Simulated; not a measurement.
**PdS2: how the settings move a single-point run**

Question: which choices in the input matter for PdS2? The cell is built on a prototype (3R-MoS2 type) and needn't be the phase found in nature.

Computed with an electronic-structure code (reference: DFT, PBE, plane waves, PAW, unless a step's input says otherwise).

**1. Starting point**

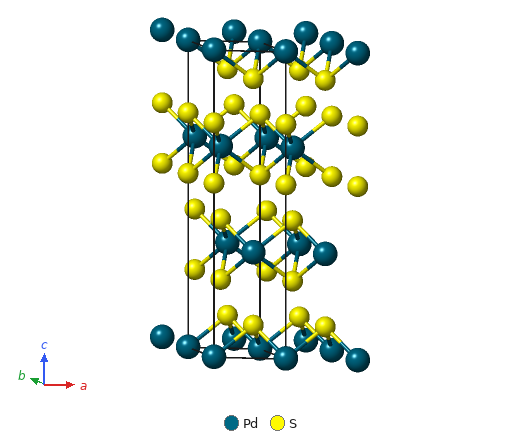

The starting structure, seen slightly off an axis (palladium blue, sulfur yellow). 2×2×1 cells are drawn. Atoms on the faces are drawn again on the opposite ones. The cell drawn here is the conventional one.

Coordinates:

```xyz
3
Lattice="1.7224 0.9944 4.8927 -1.7224 0.9944 4.8927 0.0000 -1.9888 4.8927" Properties=species:S:1:pos:R:3 pbc="T T T"
Pd    0.0000    0.0000   -0.0273
S     0.0000    0.0000    6.3524
S     0.0000    0.0000    3.4603
```

**2. Reference**

File input.yaml:

```yaml
crystal:
  lattice:
    - [1.7223704982, 0.9944110708, 4.8926904123]
    - [-1.7223704982, 0.9944110708, 4.8926904123]
    - [0.0, -1.9888221416, 4.8926904123]
  atoms:
    - { symbol: Pd, position: [-0.0018610676, -0.0018610676, -0.0018610676] }
    - { symbol: S, position: [0.4327826042, 0.4327826042, 0.4327826042] }
    - { symbol: S, position: [0.2357451299, 0.2357451299, 0.2357451299] }
kpoints:
  mp_grid: { grid: [6, 6, 6] }
hamiltonian:
  xc: pbe
scf:
  occupations: { method: fermi_dirac, width: 0.02 }
  n_extra_bands: 4
output:
  forces: true
  stress: true
  eigenvalues: true
  write_density: true
  write_potential: true
  elf: true
  volumetric_format: npy
```

The run is started by

```sh
$ dft run input.yaml --threads 4 --pin off --max-ram 3686MiB --backend cpu --events-out ev --progress --plain --runs-dir out
```

From the output:

```text
[...]
Basis set: ecut = 420 eV, 977 PW (Γ), FFT grids on a1−a2, a2, −a2+a3, exchange–correlation on 48×72×48 points (8 copies of the dense FFT grid, shifted against one another)
[...]
k-points: 32 of 216 (time reversal used)
[...]
SCF iter   1: F=—  HF=-8776.452463 eV  |F-HF|=—  |Δ(HF+E_count)|=         —  Δρ=1.23e-2  dr2=4.01e-2  ethr=1.77e-3  ⟨swp⟩=5.5  Hψ=3031  notcnv=0
preconditioner: auto → none  [insulator: Δε(μ)=0.089 eV  Ē_g=8.945 eV  σ=0.020 eV  W_gap=0.81  n_scr=14 (ndim 8)  ℏωp=24.6 eV  f_vac=0.001  D(μ)=0.82/eV (n_scr^D=2)  ε∞_Penn≈8.5]
SCF iter   2: F=—  HF=-8776.444946 eV  |F-HF|=—  |Δ(HF+E_count)|=   7.52e-3  Δρ=4.06e-3  dr2=3.99e-3  ethr=1.34e-4  ⟨swp⟩=2.0  Hψ=987  notcnv=0  defer=1
[...]
SCF iter   5: F=—  HF=-8776.444698 eV  |F-HF|=—  |Δ(HF+E_count)|=   4.38e-6  Δρ=7.59e-5  dr2=2.00e-6  ethr=1.46e-7  ⟨swp⟩=2.5  Hψ=926  notcnv=0  defer=1
SCF iter   6: F=-8776.444699 eV  HF=-8776.444699 eV  |F-HF|=1.65e-9  |Δ(HF+E_count)|=   8.29e-7  Δρ=1.73e-5  dr2=7.17e-8  ethr=3.33e-10  ⟨swp⟩=6.6  Hψ=3934  notcnv=0
[...]
SCF converged after 6 iterations
Free energy (F): -8776.444699 eV
[...]
E sigma→0 (E₀):  -8776.443679 eV
[...]
Fermi energy:    11.388027 eV
[...]
  P = ⅓ Tr σ = 2.9669 GPa (29.669 kbar)
[...]
```

Wall time 1.8 s (4 threads of Arm Neoverse N1, shared host); peak memory 0.35 GiB.

**3. Changing settings: accuracy low**

Changes to input.yaml since step 2:

```diff
@@ -20,5 +20,2 @@
   eigenvalues: true
-  write_density: true
-  write_potential: true
-  elf: true
-  volumetric_format: npy
+accuracy: low
```

The run is started by

```sh
$ dft run input.yaml --threads 4 --pin off --max-ram 3686MiB --backend cpu --events-out ev --progress --plain --runs-dir out
```

Standard output:

```text
Warning: RAYON_NUM_THREADS=4 ignored (pool sized by the plan → 4); use --threads N
basis.fft_grid_basis auto: the FFT boxes are laid along the combinations [[1, 0, -1], [0, 1, -1], [0, 0, 1]] of the cell's own vectors, 3.445, 3.445 and 5.281 Å long. The dense box has 24×24×36 points. Along the cell's own vectors, as sized, it would have 36×36×36, 2.25 times as many. Of the 6 symmetry operations that the crystal satisfies within crystal.symmetry.tolerance (time reversal apart; of a slab, those that keep its plane) the dense box along the cell's own vectors carries 6, and the one as laid loses 4 of those. basis.fft_grid_basis: typed keeps the cell's own vectors: state it where this run's energies or levels are differenced outside the engine with another run's, or held beside a run that keeps those vectors.
scf.n_extra_bands = 4 over 15 filled bands (N_el = 30.0): the run solves 19 bands
Engine: dft, aarch64-unknown-linux-gnu
Pseudopotentials: kind: paw
Pseudopotential: Pd, paw, valence charge 18, recommended cutoff 420 eV (normal), Pd.paw
Pseudopotential: S, paw, valence charge 6, recommended cutoff 420 eV (normal), S.paw
Functional definition: PBE
  parameter kappa = 0.804
  parameter beta = 0.06672455060314922
  exchange = pbe_x(kappa = kappa, mu = beta*pi^2/3)
  correlation = pbe_c(beta = beta)
Crystal: 3 atoms, lattice volume = 50.280 Å³
Basis set: ecut = 420 eV, 977 PW (Γ), FFT grids on a1−a3, a2−a3, a3, exchange–correlation on 48×48×72 points (8 copies of the dense FFT grid, shifted against one another)
Bands: 19, of which v1, the nominal top of the filled ones, is band 15 counted from 1 (14 counted from 0)
Symmetry: 6 space group operations
Space group: R3m (ITA 160), of the structure as read, at distance tolerance 3.7e-5 Å
k-points: 32 of 216 (time reversal used)
Non-local potential: Pd, projectors of the file, l = 0: 2, l = 1: 2, l = 2: 2, l = 3: 1
Non-local potential: S, projectors of the file, l = 0: 2, l = 1: 2, l = 2: 2
PAW form: soft (Blöchl's): semilocal exchange-correlation on the pseudo side does not see the compensation charge
PAW one-centre angular grid: Pd, 590 points (default); XC on 64 Gauss nodes
PAW one-centre angular grid: S, 110 points (default); XC on 64 Gauss nodes
Initial density: superposition of atomic densities (neutral atoms: chi_scale 0, normalization atom), corrected by the library's trained network
Initial wavefunctions: pseudopotential atomic-orbital guess
Functional: x = pbe(κ = 0.804, μ = 0.2195149727645171), c = pbe(β = 0.06672455060314922)
SCF iter   1: F=—  HF=-8776.452445 eV  |F-HF|=—  |Δ(HF+E_count)|=         —  Δρ=1.23e-2  dr2=4.00e-2  ethr=1.77e-3  ⟨swp⟩=5.4  Hψ=3024  notcnv=0
preconditioner: auto → none  [insulator: Δε(μ)=0.089 eV  Ē_g=8.945 eV  σ=0.020 eV  W_gap=0.80  n_scr=14 (ndim 8)  ℏωp=24.6 eV  f_vac=0.001  D(μ)=0.82/eV (n_scr^D=2)  ε∞_Penn≈8.5]
SCF iter   2: F=—  HF=-8776.444950 eV  |F-HF|=—  |Δ(HF+E_count)|=   7.50e-3  Δρ=4.06e-3  dr2=4.01e-3  ethr=1.33e-4  ⟨swp⟩=2.0  Hψ=987  notcnv=0  defer=1
SCF iter   3: F=—  HF=-8776.444743 eV  |F-HF|=—  |Δ(HF+E_count)|=   2.07e-4  Δρ=7.75e-4  dr2=4.54e-4  ethr=1.34e-5  ⟨swp⟩=2.7  Hψ=1131  notcnv=0  defer=1
SCF iter   4: F=—  HF=-8776.444700 eV  |F-HF|=—  |Δ(HF+E_count)|=   4.28e-5  Δρ=3.09e-4  dr2=4.40e-5  ethr=1.51e-6  ⟨swp⟩=2.0  Hψ=895  notcnv=0  defer=1
SCF iter   5: F=—  HF=-8776.444698 eV  |F-HF|=—  |Δ(HF+E_count)|=   2.50e-6  Δρ=7.61e-5  dr2=2.02e-6  ethr=1.47e-7  ⟨swp⟩=2.5  Hψ=930  notcnv=0  defer=1
SCF iter   6: F=-8776.444699 eV  HF=-8776.444699 eV  |F-HF|=1.11e-9  |Δ(HF+E_count)|=   8.41e-7  Δρ=1.74e-5  dr2=7.28e-8  ethr=3.33e-10  ⟨swp⟩=3.4  Hψ=2633  notcnv=0
SCF 1 converged in 6 iterations: F = -8776.444699 eV  dr2 = 7.28e-8
SCF converged after 6 iterations
Free energy (F): -8776.444699 eV
Harris-Foulkes:  -8776.444699 eV  (|F-HF|=1.11e-9)
Internal energy: -8776.442660 eV  (E = F + TS)
E sigma→0 (E₀):  -8776.443679 eV
Entropy (-TS):   -0.002038 eV (-0.679 meV/atom)
Fermi energy:    11.388027 eV
--- Per-component energies (eV) ---
  E_band       = -249.954804
  E_kinetic    = 723.118545
  E_local      = -3024.306111  (includes V_loc(G=0)·N_el)
  E_nonlocal   = 275.332964
  E_hartree    = 1249.567744
  E_xc         = -361.480478
  E_vxc        = -384.807494  (∫ρ·V_xc dr)
  E_paw        = -4950.197816  (= ΣΔE_a)
  E_vpaw       = -338.429132  (= ΣTr[D̂ρ^β])
  E_aug_tail   = 0.000204  (compensation charges beyond the density's cutoff)
  E_ewald      = -2688.477712
  E_smearing   = -0.002038  (= −TS)
  E_closure    = 0.000000  (closes the sum)
  Σ components = -8776.444699   (vs F -8776.444699, Δ=0.00e0)
--- Forces (eV/Å), atoms counted from 1 ---
  atom   1  Pd    -0.00000000    -0.00000000     0.10187939
  atom   2  S     -0.00000000     0.00000000    -0.07086164
  atom   3  S      0.00000000    -0.00000000    -0.03098884
  max |Σ_I F_I| component: 2.89e-5 eV/Å
--- Stress (GPa, compression-positive) ---
        3.665753      -0.000000      -0.000000
       -0.000000       3.665753       0.000000
        0.000000       0.000000       1.569064
  P = ⅓ Tr σ = 2.9669 GPa (29.669 kbar)
--- Band table (eV; the first three rows and the last of 32) ---
  k-point 0: bands = ["-73.7418", "-39.6482", "-39.3679", "-39.3679", "-3.9232", "-0.5262", "4.1989", "6.8173", "6.8173", "7.3276", "7.3276", "8.9239", "11.0677", "11.0677", "12.3343", "12.3676", "12.3676", "15.9537", "18.3772"]
  k-point 1: bands = ["-73.7414", "-39.6473", "-39.3742", "-39.3695", "-3.6150", "-0.5577", "4.4859", "6.5548", "6.9025", "7.2305", "7.3068", "8.7682", "9.7131", "11.1294", "11.3133", "12.0620", "13.1950", "17.0984", "18.6552"]
  k-point 2: bands = ["-73.7408", "-39.6456", "-39.3868", "-39.3727", "-2.8513", "-0.6638", "4.7634", "5.7862", "6.5060", "7.2639", "7.8470", "8.3699", "9.3069", "10.1097", "10.9966", "11.4329", "13.2550", "16.6048", "18.0197"]
  k-point 31: bands = ["-73.7418", "-39.6483", "-39.3679", "-39.3679", "-2.9766", "-2.3456", "6.7147", "6.7147", "6.7658", "7.4317", "7.4317", "8.6189", "10.0947", "11.2978", "11.2978", "12.1853", "12.1853", "16.3454", "19.3459"]
```

Run time: 1.2 s. Hardware: 4 threads of Arm Neoverse N1, shared host; peak memory 0.33 GiB.

The changed input (accuracy level) leaves the energy the same to the digits printed.

**4. Changed: preconditioner resta**

Changes to input.yaml since step 2:

```diff
@@ -16,2 +16,3 @@
   n_extra_bands: 4
+  mixing: { preconditioner: resta }
 output:
@@ -20,5 +21 @@
   eigenvalues: true
-  write_density: true
-  write_potential: true
-  elf: true
-  volumetric_format: npy
```

The run is started by

```sh
$ dft run input.yaml --threads 4 --pin off --max-ram 3686MiB --backend cpu --events-out ev --progress --plain --runs-dir out
```

Standard output:

```text
Warning: RAYON_NUM_THREADS=4 ignored (pool sized by the plan → 4); use --threads N
basis.fft_grid_basis auto: the FFT boxes are laid along the combinations [[1, 0, -1], [0, 1, -1], [0, 0, 1]] of the cell's own vectors, 3.445, 3.445 and 5.281 Å long. The dense box has 24×24×36 points. Along the cell's own vectors, as sized, it would have 36×36×36, 2.25 times as many. Of the 6 symmetry operations that the crystal satisfies within crystal.symmetry.tolerance (time reversal apart; of a slab, those that keep its plane) the dense box along the cell's own vectors carries 6, and the one as laid loses 4 of those. basis.fft_grid_basis: typed keeps the cell's own vectors: state it where this run's energies or levels are differenced outside the engine with another run's, or held beside a run that keeps those vectors.
scf.n_extra_bands = 4 over 15 filled bands (N_el = 30.0): the run solves 19 bands
[... 9 set-up lines as earlier in the session ...]
Crystal: 3 atoms, lattice volume = 50.280 Å³
Basis set: ecut = 420 eV, 977 PW (Γ), FFT grids on a1−a3, a2−a3, a3, exchange–correlation on 48×48×72 points (8 copies of the dense FFT grid, shifted against one another)
Bands: 19, of which v1, the nominal top of the filled ones, is band 15 counted from 1 (14 counted from 0)
[... 2 set-up lines as earlier in the session ...]
k-points: 32 of 216 (time reversal used)
[... 8 set-up lines as earlier in the session ...]
SCF iter   1: F=—  HF=-8776.452445 eV  |F-HF|=—  |Δ(HF+E_count)|=         —  Δρ=1.23e-2  dr2=4.00e-2  ethr=1.77e-3  ⟨swp⟩=5.4  Hψ=3024  notcnv=0
preconditioner: resta → Resta (q_TF=auto, 2.503 Å⁻¹)  ε∞=8.5, the Penn estimate 8.5407334003886  [insulator: Δε(μ)=0.089 eV  Ē_g=8.945 eV  σ=0.020 eV  W_gap=0.80  ℏωp=24.6 eV]
SCF iter   2: F=—  HF=-8776.446065 eV  |F-HF|=—  |Δ(HF+E_count)|=   6.38e-3  Δρ=5.20e-3  dr2=7.06e-3  ethr=1.33e-4  ⟨swp⟩=2.0  Hψ=987  notcnv=0  defer=1
SCF iter   3: F=—  HF=-8776.444964 eV  |F-HF|=—  |Δ(HF+E_count)|=   1.10e-3  Δρ=2.56e-3  dr2=2.44e-3  ethr=2.35e-5  ⟨swp⟩=2.5  Hψ=1066  notcnv=0  defer=1
SCF iter   4: F=—  HF=-8776.444696 eV  |F-HF|=—  |Δ(HF+E_count)|=   2.68e-4  Δρ=5.20e-4  dr2=1.23e-4  ethr=8.12e-6  ⟨swp⟩=2.8  Hψ=1066  notcnv=0  defer=1
SCF iter   5: F=—  HF=-8776.444705 eV  |F-HF|=—  |Δ(HF+E_count)|=   8.99e-6  Δρ=2.59e-4  dr2=2.78e-5  ethr=4.11e-7  ⟨swp⟩=2.0  Hψ=904  notcnv=0  defer=1
SCF iter   6: F=—  HF=-8776.444698 eV  |F-HF|=—  |Δ(HF+E_count)|=   7.21e-6  Δρ=7.76e-5  dr2=3.09e-6  ethr=9.26e-8  ⟨swp⟩=2.0  Hψ=946  notcnv=0  defer=1
SCF iter   7: F=—  HF=-8776.444699 eV  |F-HF|=—  |Δ(HF+E_count)|=   6.46e-7  Δρ=1.28e-5  dr2=1.13e-7  ethr=1.03e-8  ⟨swp⟩=2.7  Hψ=952  notcnv=0  defer=1
SCF iter   8: F=-8776.444699 eV  HF=-8776.444699 eV  |F-HF|=2.88e-9  |Δ(HF+E_count)|=   5.45e-8  Δρ=2.58e-6  dr2=5.32e-9  ethr=3.33e-10  ⟨swp⟩=4.2  Hψ=2057  notcnv=0
SCF 1 converged in 8 iterations: F = -8776.444699 eV  dr2 = 5.32e-9
SCF converged after 8 iterations
Free energy (F): -8776.444699 eV
Harris-Foulkes:  -8776.444699 eV  (|F-HF|=2.88e-9)
Internal energy: -8776.442660 eV  (E = F + TS)
E sigma→0 (E₀):  -8776.443679 eV
Entropy (-TS):   -0.002038 eV (-0.679 meV/atom)
Fermi energy:    11.388037 eV
--- Per-component energies (eV) ---
  E_band       = -249.954420
  E_kinetic    = 723.118517
  E_local      = -3024.305844  (includes V_loc(G=0)·N_el)
  E_nonlocal   = 275.333005
  E_hartree    = 1249.567459
  E_xc         = -361.480476
  E_vxc        = -384.807488  (∫ρ·V_xc dr)
  E_paw        = -4950.197814  (= ΣΔE_a)
  E_vpaw       = -338.429270  (= ΣTr[D̂ρ^β])
  E_aug_tail   = 0.000204  (compensation charges beyond the density's cutoff)
  E_ewald      = -2688.477712
  E_smearing   = -0.002038  (= −TS)
  E_closure    = -0.000000  (closes the sum)
  Σ components = -8776.444699   (vs F -8776.444699, Δ=0.00e0)
--- Forces (eV/Å), atoms counted from 1 ---
  atom   1  Pd    -0.00000000    -0.00000000     0.10196685
  atom   2  S      0.00000000     0.00000000    -0.07091668
  atom   3  S      0.00000000    -0.00000000    -0.03104189
  max |Σ_I F_I| component: 8.28e-6 eV/Å
--- Stress (GPa, compression-positive) ---
        3.665741      -0.000000      -0.000000
       -0.000000       3.665741       0.000000
       -0.000000       0.000000       1.569010
  P = ⅓ Tr σ = 2.9668 GPa (29.668 kbar)
--- Band table (eV; the first three rows and the last of 32) ---
  k-point 0: bands = ["-73.7417", "-39.6482", "-39.3679", "-39.3679", "-3.9232", "-0.5262", "4.1989", "6.8173", "6.8173", "7.3277", "7.3277", "8.9239", "11.0677", "11.0677", "12.3343", "12.3676", "12.3676", "15.9537", "18.3772"]
  k-point 1: bands = ["-73.7414", "-39.6473", "-39.3742", "-39.3695", "-3.6150", "-0.5577", "4.4859", "6.5548", "6.9025", "7.2305", "7.3068", "8.7682", "9.7131", "11.1294", "11.3134", "12.0620", "13.1950", "17.0984", "18.6551"]
  k-point 2: bands = ["-73.7408", "-39.6456", "-39.3868", "-39.3727", "-2.8513", "-0.6638", "4.7634", "5.7862", "6.5060", "7.2639", "7.8471", "8.3700", "9.3069", "10.1097", "10.9966", "11.4329", "13.2551", "16.6049", "18.0197"]
  k-point 31: bands = ["-73.7417", "-39.6483", "-39.3679", "-39.3679", "-2.9766", "-2.3455", "6.7147", "6.7147", "6.7658", "7.4317", "7.4317", "8.6189", "10.0947", "11.2978", "11.2978", "12.1853", "12.1853", "16.3454", "19.3460"]
```

Run time: 1.3 s. Hardware: 4 threads of Arm Neoverse N1, shared host; peak memory 0.33 GiB.

The changed mixing doesn't alter the result here (within 0.5 meV/atom).

**5. The same system, input altered**

Changes to input.yaml since step 2:

```diff
@@ -14,3 +14,3 @@
 scf:
-  occupations: { method: fermi_dirac, width: 0.02 }
+  occupations: { method: fixed }
   n_extra_bands: 4
@@ -20,5 +20 @@
   eigenvalues: true
-  write_density: true
-  write_potential: true
-  elf: true
-  volumetric_format: npy
```

The run is started by

```sh
$ dft run input.yaml --threads 4 --pin off --max-ram 3686MiB --backend cpu --events-out ev --progress --plain --runs-dir out
```

Standard output:

```text
Warning: RAYON_NUM_THREADS=4 ignored (pool sized by the plan → 4); use --threads N
basis.fft_grid_basis auto: the FFT boxes are laid along the combinations [[1, 0, -1], [0, 1, -1], [0, 0, 1]] of the cell's own vectors, 3.445, 3.445 and 5.281 Å long. The dense box has 24×24×36 points. Along the cell's own vectors, as sized, it would have 36×36×36, 2.25 times as many. Of the 6 symmetry operations that the crystal satisfies within crystal.symmetry.tolerance (time reversal apart; of a slab, those that keep its plane) the dense box along the cell's own vectors carries 6, and the one as laid loses 4 of those. basis.fft_grid_basis: typed keeps the cell's own vectors: state it where this run's energies or levels are differenced outside the engine with another run's, or held beside a run that keeps those vectors.
scf.n_extra_bands = 4 over 15 filled bands (N_el = 30.0): the run solves 19 bands
[... 9 set-up lines as earlier in the session ...]
Crystal: 3 atoms, lattice volume = 50.280 Å³
Basis set: ecut = 420 eV, 977 PW (Γ), FFT grids on a1−a3, a2−a3, a3, exchange–correlation on 48×48×72 points (8 copies of the dense FFT grid, shifted against one another)
Bands: 19, of which v1, the nominal top of the filled ones, is band 15 counted from 1 (14 counted from 0)
[... 2 set-up lines as earlier in the session ...]
k-points: 32 of 216 (time reversal used)
[... 8 set-up lines as earlier in the session ...]
SCF iter   1: F=—  HF=-8776.434526 eV  |F-HF|=—  |Δ(HF+E_count)|=         —  Δρ=1.30e-2  dr2=4.84e-2  ethr=1.77e-3  ⟨swp⟩=4.2  Hψ=2647  notcnv=0  defer=64
preconditioner: auto → none  [insulator: Δε(μ)=0.026 eV  Ē_g=9.471 eV  n_scr=14 (ndim 8)  ℏωp=24.6 eV  f_vac=0.001  ε∞_Penn≈7.7]
SCF iter   2: F=—  HF=-8776.448562 eV  |F-HF|=—  |Δ(HF+E_count)|=   1.40e-2  Δρ=1.28e-2  dr2=1.67e-1  ethr=1.61e-4  ⟨swp⟩=3.3  Hψ=1333  notcnv=0  defer=65
SCF iter   3: F=—  HF=-8776.427760 eV  |F-HF|=—  |Δ(HF+E_count)|=   2.08e-2  Δρ=5.43e-3  dr2=1.78e-2  ethr=1.61e-4  ⟨swp⟩=2.2  Hψ=949  notcnv=0  defer=64
SCF iter   4: F=—  HF=-8776.425639 eV  |F-HF|=—  |Δ(HF+E_count)|=   2.12e-3  Δρ=1.45e-3  dr2=1.19e-3  ethr=5.94e-5  ⟨swp⟩=2.0  Hψ=712  notcnv=0  defer=64
SCF iter   5: F=—  HF=-8776.425542 eV  |F-HF|=—  |Δ(HF+E_count)|=   9.74e-5  Δρ=5.53e-4  dr2=2.01e-4  ethr=3.97e-6  ⟨swp⟩=2.1  Hψ=823  notcnv=0  defer=63
SCF iter   6: F=—  HF=-8776.425534 eV  |F-HF|=—  |Δ(HF+E_count)|=   7.75e-6  Δρ=2.53e-4  dr2=8.74e-6  ethr=6.69e-7  ⟨swp⟩=1.1  Hψ=644  notcnv=0  defer=1
SCF iter   7: F=—  HF=-8776.425537 eV  |F-HF|=—  |Δ(HF+E_count)|=   2.67e-6  Δρ=3.61e-5  dr2=2.55e-7  ethr=2.91e-8  ⟨swp⟩=2.0  Hψ=936  notcnv=0
SCF iter   8: F=-8776.425537 eV  HF=-8776.425537 eV  |F-HF|=2.54e-8  |Δ(HF+E_count)|=   4.45e-7  Δρ=8.42e-6  dr2=1.17e-8  ethr=3.33e-10  ⟨swp⟩=6.0  Hψ=2849  notcnv=0
SCF 1 converged in 8 iterations: F = -8776.425537 eV  dr2 = 1.17e-8
SCF converged after 8 iterations
Free energy (F): -8776.425537 eV
Harris-Foulkes:  -8776.425537 eV  (|F-HF|=2.54e-8)
Internal energy: -8776.425537 eV  (E = F + TS)
E sigma→0 (E₀):  -8776.425537 eV
Fermi energy:    12.347441 eV
--- Per-component energies (eV) ---
  E_band       = -250.164331
  E_kinetic    = 723.123808
  E_local      = -3024.057575  (includes V_loc(G=0)·N_el)
  E_nonlocal   = 275.323413
  E_hartree    = 1249.328439
  E_xc         = -361.503142
  E_vxc        = -384.833944  (∫ρ·V_xc dr)
  E_paw        = -4950.162974  (= ΣΔE_a)
  E_vpaw       = -338.375426  (= ΣTr[D̂ρ^β])
  E_aug_tail   = 0.000204  (compensation charges beyond the density's cutoff)
  E_ewald      = -2688.477712
  E_smearing   = -0.000000  (= −TS)
  E_closure    = -0.000000  (closes the sum)
  Σ components = -8776.425537   (vs F -8776.425537, Δ=0.00e0)
--- Forces (eV/Å), atoms counted from 1 ---
  atom   1  Pd     0.00000000    -0.00000000     0.12805317
  atom   2  S      0.00000000     0.00000000    -0.11847996
  atom   3  S      0.00000000    -0.00000000    -0.00958142
  max |Σ_I F_I| component: 8.21e-6 eV/Å
--- Stress (GPa, compression-positive) ---
        3.789828      -0.000000      -0.000000
       -0.000000       3.789828       0.000000
       -0.000000       0.000000       2.000509
  P = ⅓ Tr σ = 3.1934 GPa (31.934 kbar)
--- Band table (eV; the first three rows and the last of 32) ---
  k-point 0: bands = ["-73.7625", "-39.6714", "-39.3855", "-39.3855", "-3.9185", "-0.5229", "4.2029", "6.8094", "6.8094", "7.3161", "7.3161", "8.9125", "11.0676", "11.0676", "12.3474", "12.3661", "12.3661", "15.9520", "18.3777"]
  k-point 1: bands = ["-73.7621", "-39.6706", "-39.3918", "-39.3871", "-3.6103", "-0.5543", "4.4896", "6.5493", "6.8935", "7.2213", "7.2968", "8.7583", "9.7132", "11.1278", "11.3097", "12.0599", "13.2027", "17.0971", "18.6549"]
  k-point 2: bands = ["-73.7615", "-39.6689", "-39.4044", "-39.3903", "-2.8464", "-0.6600", "4.7645", "5.7877", "6.4975", "7.2566", "7.8386", "8.3602", "9.3052", "10.1014", "10.9934", "11.4298", "13.2585", "16.6046", "18.0166"]
  k-point 31: bands = ["-73.7625", "-39.6715", "-39.3855", "-39.3855", "-2.9702", "-2.3435", "6.7078", "6.7078", "6.7595", "7.4187", "7.4187", "8.6262", "10.0974", "11.2975", "11.2975", "12.1845", "12.1845", "16.3444", "19.3456"]
```

Wall time 1.6 s (4 threads of Arm Neoverse N1, shared host); peak memory 0.34 GiB.

**6. Can this result be trusted?**

The run converged and reported no error, with warnings (band overlap at count, metallic iterate). That alone doesn't make the input a sound one.

In the input, scf.occupations.method is fixed; scf.occupations.width is missing. What could go wrong: fixed occupations where they can't hold. The run converged, but that does not make its result sound.

To undo it: set scf.occupations.method to fermi_dirac and scf.occupations.width to 0.02.

Changing the smearing moves the energy by +6.0 meV/atom (σ→0 values), and the largest force goes from 0.10 to 0.13 eV/Å.

(Continued in part 2 of 2.)
